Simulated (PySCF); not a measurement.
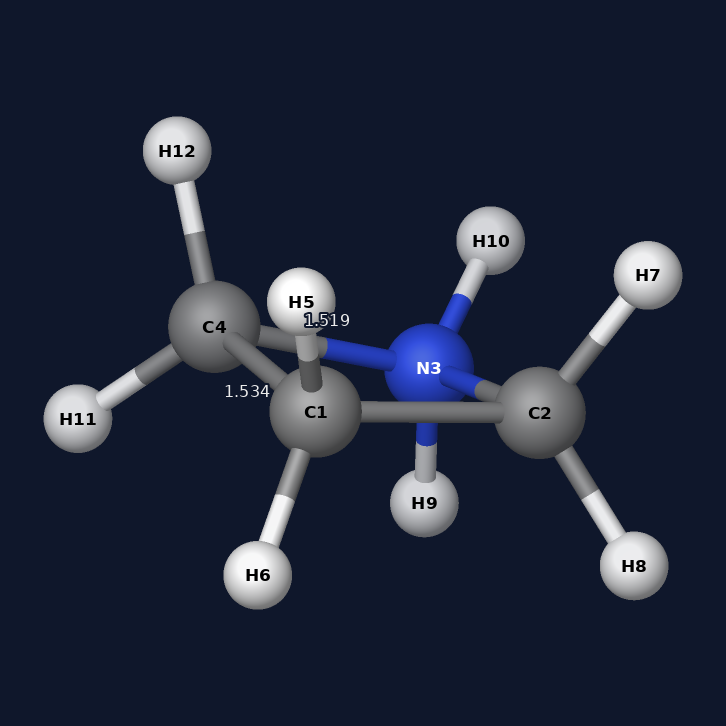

Bond lengths are marked in Å; every bond is drawn as one stick. Charge +1, singlet. The geometry was computed by an optimisation with PBE0-D3(BJ)/def2-SVP. No frequency run is at hand to confirm it as a minimum.

Assign a bond order to each marked bond.

Answer. C1–C4 single; N3–C4 single. This is one Lewis structure.

Write the SMILES.

Answer. C1C[NH2+]C1

The PBE0-D3(BJ)/def2-SVP geometry optimisation behind this (12 atoms in its input) took 9.1 s on one thread (processor not recorded).
